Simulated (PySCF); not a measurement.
```yaml
atoms:
  - { symbol: C, position_ang: [2.7941, -0.5718, -1.7079] }
  - { symbol: C, position_ang: [1.5207, -0.3865, -1.0484] }
  - { symbol: C, position_ang: [0.4832, -0.2222, -0.4681] }
  - { symbol: C, position_ang: [-0.7945, -0.0656, 0.1904] }
  - { symbol: F, position_ang: [-1.7702, 0.2163, -0.8044] }
  - { symbol: C, position_ang: [-0.7820, 1.1016, 1.1744] }
  - { symbol: C, position_ang: [-0.3841, 2.4197, 0.5186] }
  - { symbol: Si, position_ang: [-1.3634, -1.7450, 0.9688] }
  - { symbol: O, position_ang: [-1.5529, -2.8254, -0.2214] }
  - { symbol: H, position_ang: [3.5490, -0.8579, -0.9755] }
  - { symbol: H, position_ang: [2.7144, -1.3585, -2.4580] }
  - { symbol: H, position_ang: [3.1052, 0.3526, -2.1951] }
  - { symbol: H, position_ang: [-0.0844, 0.8507, 1.9758] }
  - { symbol: H, position_ang: [-1.7800, 1.1947, 1.6078] }
  - { symbol: H, position_ang: [0.6166, 2.3464, 0.0981] }
  - { symbol: H, position_ang: [-1.0779, 2.6616, -0.2833] }
  - { symbol: H, position_ang: [-0.4012, 3.2269, 1.2472] }
  - { symbol: H, position_ang: [-2.6283, -1.4811, 1.6532] }
  - { symbol: H, position_ang: [-0.3098, -2.2904, 1.8097] }
  - { symbol: H, position_ang: [-1.8595, -2.5553, -1.0849] }
```

Geometry: GFN2-xTB.

These are results of PBE0/pcSseg-1, SCF density, gas phase, non-relativistic in PySCF 2.14.0, not measurements.

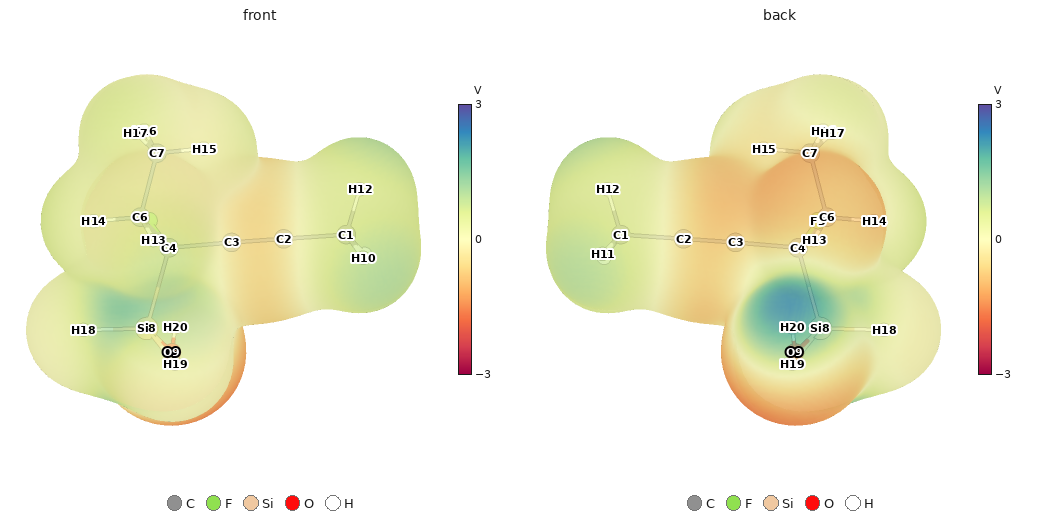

C₆H₁₁FOSi. The electrostatic potential painted on the density surface at 0.002 e/bohr³, seen from the front and from behind; red is negative and blue positive.

Which sites attract a positive test charge, and which a negative one?

A positive charge is drawn to the negative regions and a negative charge to the positive ones. The most negative region (about −1.5 V) lies over O9, the most positive (about +2.2 V) over H20. O9 is a likely acceptor of a hydrogen bond.

The PBE0/pcSseg-1 NMR shielding run behind this (20 atoms in its input) took 71 s (wall time) on one thread of Arm Neoverse V1, with a peak memory of 1 GiB. The host was shared, so the time is rough.
